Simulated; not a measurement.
**How methods differ on C2F3 (trifluorovinyl radical)**

The species is C2F3 (5 atoms), meant as a doublet with charge 0. As SMILES, `F[C]=C(F)F`. Geometry: optimised at B3LYP/def2-SVP.

```
atom    x (Å)    y (Å)    z (Å)
   F   0.5828  -1.0384   1.5220
   C   0.5099   0.0372   0.7914
   C  -0.1287   0.2495  -0.3476
   F  -0.8541  -0.6531  -0.9879
   F  -0.1099   1.4049  -0.9778
```

Quantity: the dissociation energy of the C3–C2 bond into singlet CF2 and doublet CF (shapes relaxed at B3LYP/def2-SVP, no zero-point term), in eV. The values are calculated.

```csv
level,kind,program,value (eV),CPU time (all runs)
USVWN5/def2-SVP,LDA,unnamed code,4.40,0.85 s
UBLYP/def2-SVP,GGA,unnamed code,3.19,2 s
UPBE/def2-SVP,GGA,unnamed code,3.61,1.8 s
U-r2SCAN/def2-SVP,meta-GGA,unnamed code,3.60,3.6 s
UB3LYP/def2-SVP,global hybrid,unnamed code,3.27,1.9 s
UPBE0-D4/def2-SVP,global hybrid,unnamed code,3.62,2 s
U-wB97M-V/def2-SVP,range-separated hybrid,unnamed code,3.17,7.5 s
UCAM-B3LYP/def2-SVP,range-separated hybrid,unnamed code,3.31,2.4 s
```

The values span 3.17 to 4.40 eV. A fragment with an even electron count was run as a singlet and may have a lower triplet. Measured bond enthalpies also hold zero-point and thermal terms, a few tenths of an eV less. Times are those of the runs behind each value, whatever else they computed, on shared processors: orders of magnitude only.

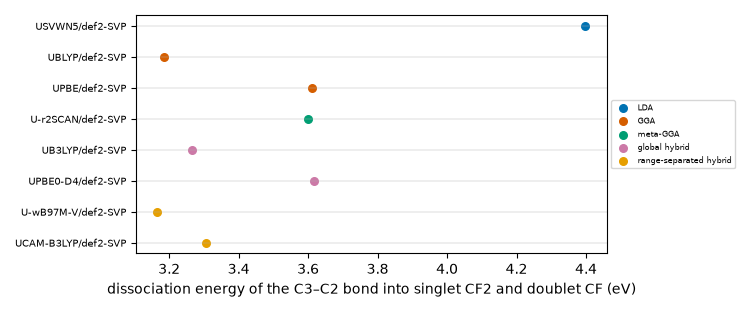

The values of the table, level by level.

Hardware used for the timed runs behind this: one thread of Intel Xeon 6975P-C (Granite Rapids). The hosts were shared with other jobs. The program was a development build.
